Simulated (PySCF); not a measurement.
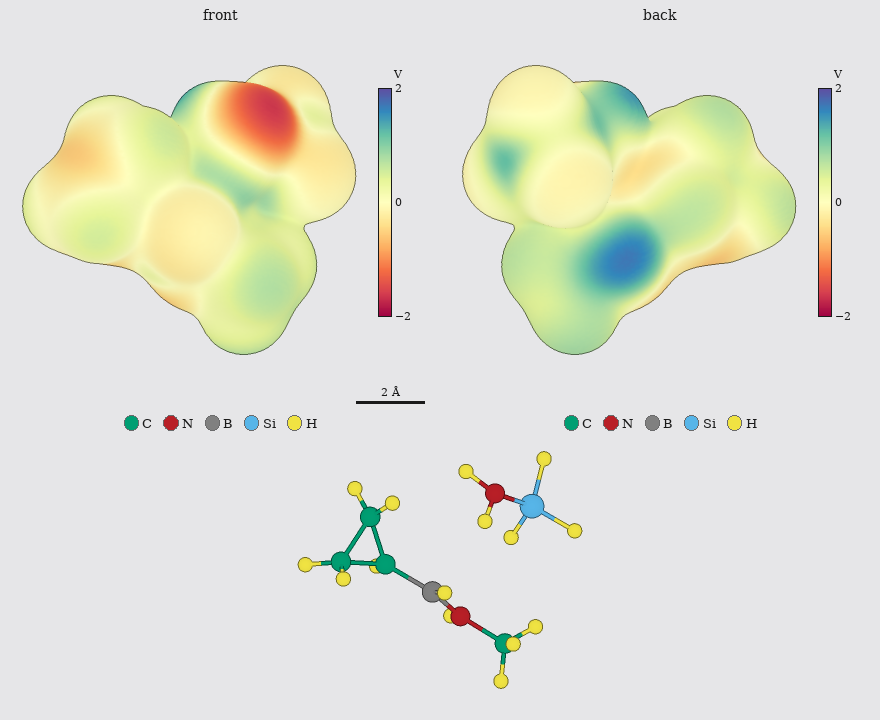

Figure. C4H15BN2Si. The electrostatic potential painted on the density surface at 0.002 e/bohr³, seen from the front and from behind; red is negative and blue positive. The bare structure is drawn below in the same view.

Geometry: GFN2-xTB; at this geometry the atoms fall into two loosely joined parts.

Theory: PySCF 2.14.0, PBE0/pcSseg-1, SCF density, gas phase, non-relativistic.

Input

```
{"job": {"kind": "nmr", "xc": "PBE0", "basis": "pcSseg-1"}, "charge": 0, "multiplicity": 1}
C      1.061424    -2.021400    -1.753141
N      1.156138    -0.962692    -0.775566
B      0.824142     0.368946    -0.930720
N     -2.165741    -0.320646     0.168712
Si    -2.140736    -1.954104     0.702120
C      0.999680     1.351985     0.273997
C      1.409209     2.789818     0.045813
C      0.025110     2.487116     0.499729
H      0.724739    -1.606291    -2.700343
H      0.348392    -2.785889    -1.431855
H      2.033747    -2.498393    -1.905637
H      1.492706    -1.301222     0.115012
H      0.428058     0.736001    -1.974544
H     -2.195114     0.408951     0.862963
H     -1.519721    -0.051460    -0.557808
H     -2.338562    -2.756175    -0.505916
H     -0.908352    -2.411123     1.371676
H     -3.249926    -2.073871     1.645861
H      1.393182     0.925276     1.193362
H      1.549696     3.115630    -0.973522
H      2.096270     3.243514     0.745195
H     -0.781255     2.613180    -0.207713
H     -0.247837     2.729835     1.517022
```

Run with:

```sh
OMP_NUM_THREADS=1 python probes_run.py task.json out
```

Question: Where is the surface potential most negative and most positive?

Answer: The most negative region (about −1.6 V, or −37 kcal/mol for a unit charge) lies over N4, the most positive (about +1.6 V, or +37 kcal/mol for a unit charge) over H12. N4 is a likely acceptor of a hydrogen bond.

Question: What dipole moment does the calculation give?

Answer: Its dipole moment is 1.75 D.

Time and hardware: the PBE0/pcSseg-1 NMR shielding run behind this (23 atoms in its input) took 43 s on one thread of Arm Neoverse V2, with a peak memory of 0.97 GiB. The host was shared, so the time is rough.
